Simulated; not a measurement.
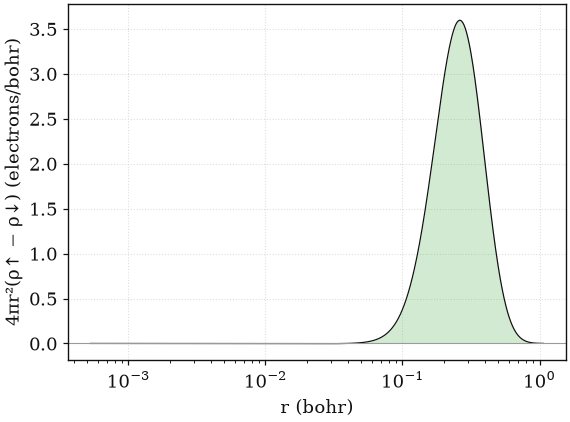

The Am³⁶⁺ ion; electrons: [Kr] 4d10 4f13 (high spin). All numbers are computed, not measured: scalar-relativistic Kohn-Sham, PBE, spin-polarised, spherical densities, finite nucleus (the in-house radial solver).

The plot shows the radial spin density.

> What does the plot show?

The curve integrates to 1 unpaired electron, held by 4f (+1). Its largest value, 3.60 electrons/bohr, lies near r = 0.26 bohr. Regions of the opposite sign are negligible.

Timing: the run behind this took 0.18 s of wall time on one thread (processor not recorded).
